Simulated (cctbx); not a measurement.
# What bonding does to the structure factors of TiO₂

TiO₂ in the tetragonal space group P4₂/mnm, a = 4.648 Å and c = 2.972 Å. Static structure factors of the conventional cell, from a PBE density from GPAW (a 550 eV cutoff and 4 × 4 × 6 k-points), are set against those of free spherical atoms at the same places. The geometry is the one relaxed with PBE. The right panel gives the relative changes of the structure factors for X-rays and for electrons, without the weakest reflections.

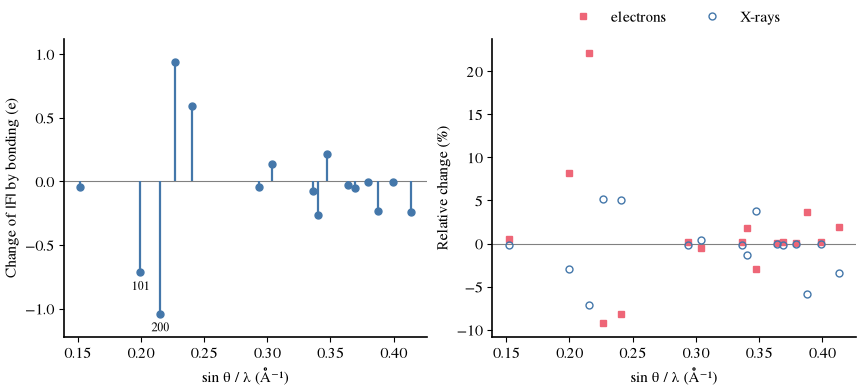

Among the reflections shown the largest change is on 200: |F| goes from 14.60 to 13.56 e, a change of −7.1 %. Past 0.29 Å⁻¹ no reflection shown changes by more than 0.27 e. The outer electrons, which bonding moves, are spread out in space, so they scatter to low angles; the compact cores rule the rest. Electrons feel the nuclei and the electrons together, and at low angles the two nearly cancel, so the same change of density weighs more: for electrons the structure factor of 200 changes by 22.1 %, for X-rays by −7.1 %.

Values given without a source come from calculations.

Measured cost of this study's runs, whether or not they are used above (TiO2), on shared hosts:

| program | run | level | atoms | k-mesh | cutoff | hardware | wall time |
| --- | --- | --- | --- | --- | --- | --- | --- |
| GPAW | SCF and density | PBE | 6 | 6×4×4 | 550 eV | 4 MPI ranks of Arm Neoverse V2 | 16 s |
| cctbx | structure factors | – | – | – | – | 1 thread of Arm Neoverse V2 | 0.24 s |

Each time is that of one step. Some steps read the files of earlier runs, which need not all be listed here.
